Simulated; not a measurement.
# Run report: Al₅S₆ (charge +1), single-point calculation

- system: Al₅S₆, charge +1
- method: RKS PBE0/def2-mTZVP

The geometry comes from this level: r2SCAN-D4/def2-SVP.

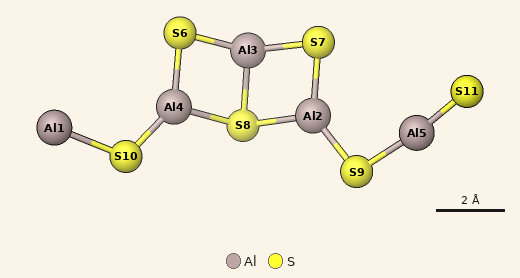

*The structure (ball-and-stick view, seen on its broad side; atoms are numbered from 1 in the order of the input). Sticks mark near contacts.*

Bond lengths as drawn: Al–S 2.00 to 2.37 Å.

### The input
```yaml
crystal:
  periodic: [true, true, true]
  atoms:
    - {symbol: Al, position_ang: [-0.803769, 5.981620, -1.829621]}
    - {symbol: Al, position_ang: [-0.058806, -1.547518, 0.017812]}
    - {symbol: Al, position_ang: [1.644886, 0.572100, 0.481626]}
    - {symbol: Al, position_ang: [0.225300, 2.459851, -1.026166]}
    - {symbol: Al, position_ang: [-1.197572, -4.340635, 1.278392]}
    - {symbol: S, position_ang: [1.741807, 2.722745, 0.555037]}
    - {symbol: S, position_ang: [1.398717, -1.249137, 1.627368]}
    - {symbol: S, position_ang: [0.410483, 0.161960, -1.422356]}
    - {symbol: S, position_ang: [-1.567916, -2.999595, -0.431328]}
    - {symbol: S, position_ang: [-1.092571, 3.647251, -2.148959]}
    - {symbol: S, position_ang: [-0.700549, -5.408641, 2.898175]}
basis:
  gaussian: {orbitals: def2-mTZVP}
total_charge: 1
hamiltonian: {xc: {name: PBE0}}
scf: {lower_state_search: light}
```

Machine: 4 threads of AMD EPYC, 23 GiB of memory available, shared host.

Command:
```bash
dft run in.yaml --threads 4 --pin off --events-out ev --progress --plain --max-ram 6963MiB
```

### Log
```
Error: YAML parse error: error: line 2 column 3: crystal: missing field `lattice` (a structure is typed as `lattice` and `atoms`, a molecule's as `atoms` in Å alone, or read from a run's directory, `checkpoint`)
 --> <input>:2:3
  |
1 | crystal:
2 |   periodic: [true, true, true]
  |   ^ crystal: missing field `lattice` (a structure is typed as `lattice` and `atoms`, a molecule's as `atoms` in Å alone, or read from a run's directory, `checkpoint`)
3 |   atoms:
4 |     - {symbol: Al, position_ang: [-0.803769, 5.981620, -1.829621]}
  |
```

### Outcome

```json
{"quantity": "outcome", "value": "refused by the program"}
```

### What went wrong

This input holds a deliberate fault: periodic. The program refused the input: “YAML parse error: error: line 2 column 3: crystal: missing field `lattice` (a structure is typed as `lattice` and `atoms`, a molecule's as `atoms` in Å alone, or read from a run's directory, `checkpoint`) --> <input>:2:3 | 1 | crystal: 2 | periodic: [true, true, true] | ^ crystal: missing field `lattice` (a structure …”

Cost: the run behind this (11 atoms in its input) lasted 0.05 s of wall time on 4 threads of AMD EPYC 7B13. The machine was shared, so the time is rough. The program was a development build.
